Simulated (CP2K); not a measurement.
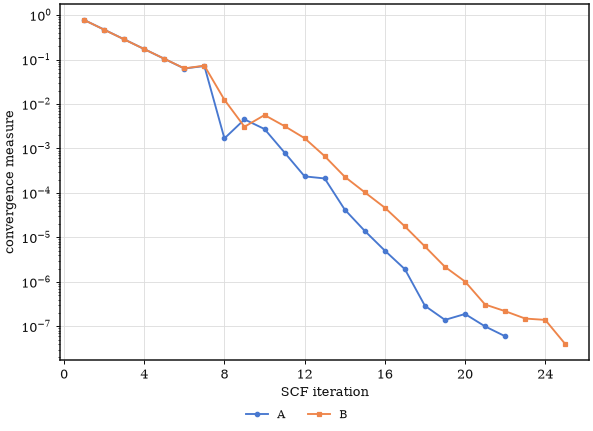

Two SCF runs that differ in one setting.
- system: lauryl chloride (SMILES CCCCCCCCCCCCCl)
- method: RHF PM6 (CP2K)

A: usual settings
B: level_shift set to 0.3

How did each SCF end?

Run A converged in 22 iterations. Run B converged in 25 iterations. A level shift pushes the empty orbitals up, which shortens each step: safer, but slower. Both end at the same energy within 1 meV.

Run times: of two timed runs behind this (inputs of 38 atoms), the shorter took 0.57 s of wall time and the longer 0.61 s, on one thread of Arm Neoverse N1. The hosts were shared, so the times are rough.
